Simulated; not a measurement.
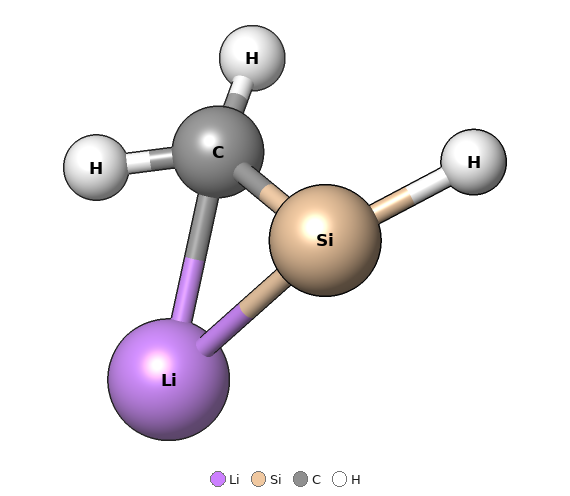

Rendered structure (ball-and-stick style). Every bond is drawn as one stick, whatever its order.

The computed structure is the end point of a PBE0-D4/def2-TZVP optimisation. No frequency run is at hand to confirm it as a minimum.

**Which formula does it have?**

CH₃LiSi, 6 atoms: 1 carbon, 3 hydrogen, 1 lithium and 1 silicon.

**How many bonds of each kind are drawn?**

2 C–H, 1 Li–Si, 1 C–Si, 1 C–Li, 1 Si–H. Sticks follow a distance rule.

**How many atoms are distinct by symmetry?**

6: 1 Li, 1 Si, 1 C, 1 H, 1 H, 1 H.

**Which point group does it belong to?**

C1.

The parts below concern this one geometry. Atoms keep their numbers from picture to picture.

**Shape**

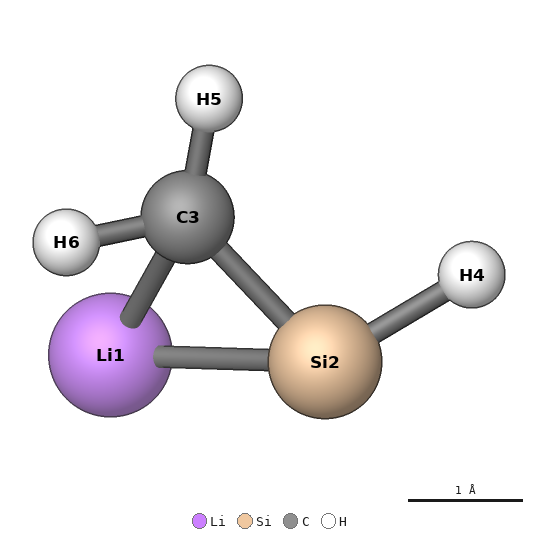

No frequency run is at hand to confirm it as a minimum.

Give these bond angles: Si2–Li1–C3, Li1–Si2–C3, Li1–Si2–H4, C3–Si2–H4, Li1–C3–Si2, Li1–C3–H5, Li1–C3–H6, Si2–C3–H5, Si2–C3–H6, H5–C3–H6.

```tsv
angle	degrees
Si2–Li1–C3	46.4
Li1–Si2–C3	59.1
Li1–Si2–H4	136.3
C3–Si2–H4	102.3
Li1–C3–Si2	74.6
Li1–C3–H5	140.2
Li1–C3–H6	70.2
Si2–C3–H5	126.5
Si2–C3–H6	122.1
H5–C3–H6	109.8
```

**Electronic properties**

No frequency run is at hand to confirm it as a minimum. Level of theory: RKS PBE0-D4/def2-TZVPP.

**Estimate the LUMO energy (Kohn–Sham orbital).**

−1.27 eV.

**What is the HOMO energy (Kohn–Sham orbital)?**

−5.58 eV.

**Dipole moment**

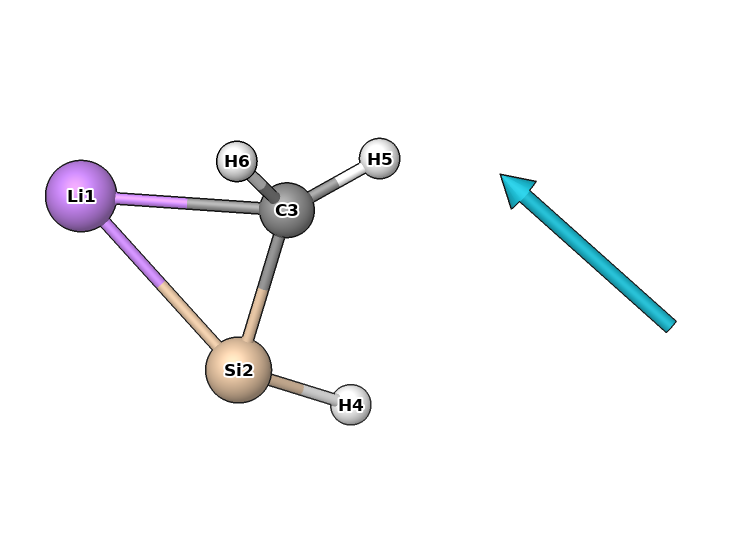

The arrow beside the molecule shows the direction of the dipole moment, from the negative to the positive end (its length means nothing). No frequency run is at hand to confirm it as a minimum. Level of theory: RKS PBE0-D4/def2-TZVP.

**Estimate the dipole moment.**

5.42 D; it points from the side of H4 to the side of Li1 (the outermost atoms at the two ends).

**Charges**

The questions are on Mulliken charges. No frequency run is at hand to confirm it as a minimum. Properties computed with RKS PBE0-D4/def2-TZVP.

**Which atom carries the highest charge (most positive or least negative)?**

Li1 (0.65 e).

**And the lowest?**

C3 (−0.62 e).

Give the Mulliken charges atom by atom.

```csv
atom,value (e)
Li1,0.65
Si2,−0.22
C3,−0.62
H4,−0.05
H5,0.14
H6,0.11
```

Mulliken values depend strongly on the basis set and can even reverse the polarity of a bond.

Wall-clock times with 6 atoms in the input: PBE0-D4/def2-TZVPP, 1.4 s; PBE0-D4/def2-TZVP, 17 s. They ran on 2 threads of Intel Xeon Platinum 8259CL. Launch command: `dft run in.yaml --threads 2 --pin off --events-out ev --progress --plain --max-ram 4352MiB`. Each time covers all that its run computed. The hosts were shared with other jobs. The program was a development build.
